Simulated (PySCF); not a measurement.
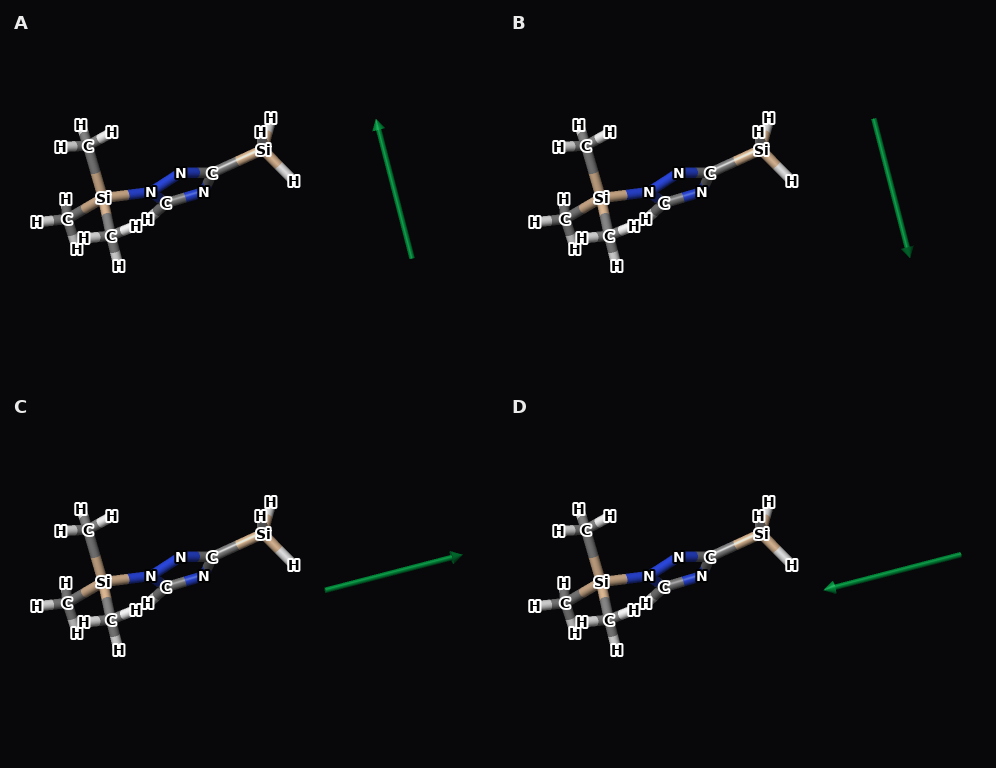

The same molecule four times, each with an arrow. The computed structure is the end point of a GFN2-xTB optimisation. No frequency run is at hand to confirm it as a minimum. Properties computed with PBE0/pcSseg-1, gas phase (PySCF 2.14.0).

> Which arrow points along the dipole moment, from the negative to the positive end?

D. The dipole moment is 3.87 D.

The geometry is semi-empirical. Around Si such bond lengths and angles can be off by a tenth of an ångström or more and by several degrees, and values that hang on the shape move with them.

The PBE0/pcSseg-1 NMR shielding run behind this (23 atoms in its input) took 2.9 min on one thread (processor not recorded).
